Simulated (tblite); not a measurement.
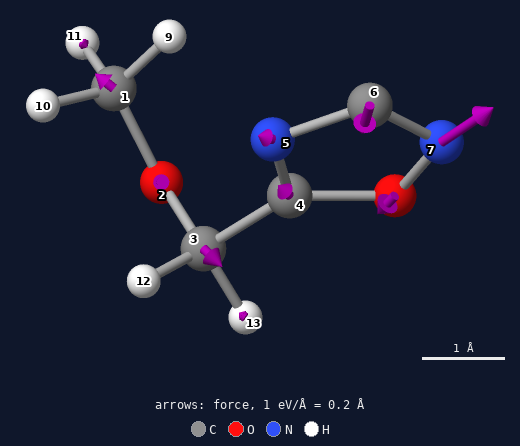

Starting geometry of C4H5N2O2 (multiplicity 2) with the computed forces as purple arrows. Style: ball-and-stick. Shown at a tilt.

Method: GFN2-xTB geometry optimisation, gas phase in tblite 0.8.0. 

### Is this structure relaxed? If not, where do the atoms go?

It isn't relaxed: the largest force vector, on an N atom, is 4.72 eV/Å. The final displacements have little in common with the starting forces (cosine between the two patterns 0.11). After 91 geometry steps the energy has fallen by 46.2 kJ/mol. The atom that moves furthest after the best rigid fit is an O atom (0.52 Å). By element the largest moves are O 0.52 Å, N 0.49 Å, H 0.42 Å, C 0.30 Å. Among the contacts that change: N–O 1.281 → 1.383 Å, C–N 1.326 → 1.286 Å, C–O 1.365 → 1.398 Å, C–O 1.385 → 1.413 Å. Bond angles that change, for instance: N–C–N 106.0° → 116.3°, C–N–O 110.8° → 103.1°, C–C–O 125.3° → 119.8°. Among other motions, torsion angles change about C–C by about 25°.

Cost: the GFN2-xTB geometry optimisation behind this (13 atoms in its input) took 0.49 s (wall time) on one thread of Arm Neoverse V1, with a peak memory of 0.18 GiB. The host was shared, so the time is rough.
